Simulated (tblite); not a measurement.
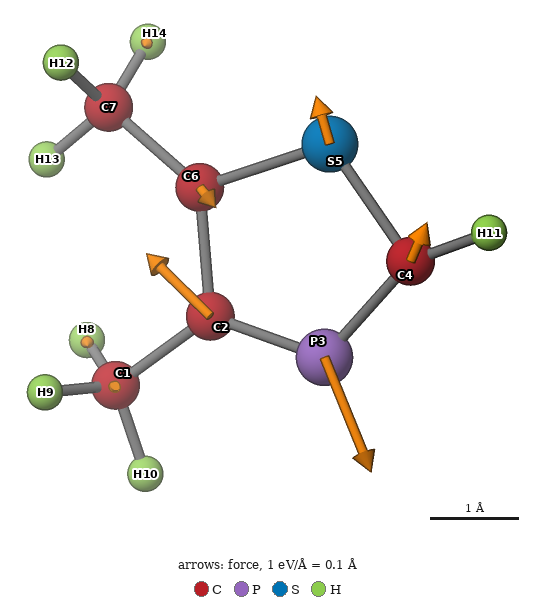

Starting geometry of C5H7PS with the computed forces as orange arrows. The picture is a ball-and-stick view, seen at a tilt.

All numbers below come from GFN2-xTB geometry optimisation, gas phase in tblite. 

Question: What follows when this structure is relaxed?

Answer: It isn't relaxed: the largest force vector, on P3, is 14.55 eV/Å. The final displacements have little in common with the starting forces (cosine between the two patterns 0.22). H12 moves most after the best rigid fit: 0.92 Å. By element the largest moves are H 0.92 Å, S 0.29 Å, P 0.27 Å, C 0.24 Å. Some distances before and after: P3–S5 2.455 → 2.932 Å, C2–P3 1.555 → 1.779 Å, C2–C6 1.486 → 1.361 Å, P3–C4 1.586 → 1.701 Å. Bond angles that change, for instance: P3–C4–H11 153.5° → 125.0°, C2–P3–C4 118.2° → 93.2°, P3–C4–S5 97.2° → 118.4°. Among other motions, torsion angles change about C6–C7 by about 50°. After 131 geometry steps the energy has fallen by 78.8 kcal/mol.

The GFN2-xTB geometry optimisation behind this (14 atoms in its input) took 0.64 s (wall time) on one thread of Arm Neoverse V2, with a peak memory of 0.18 GiB. The host was shared with other jobs.
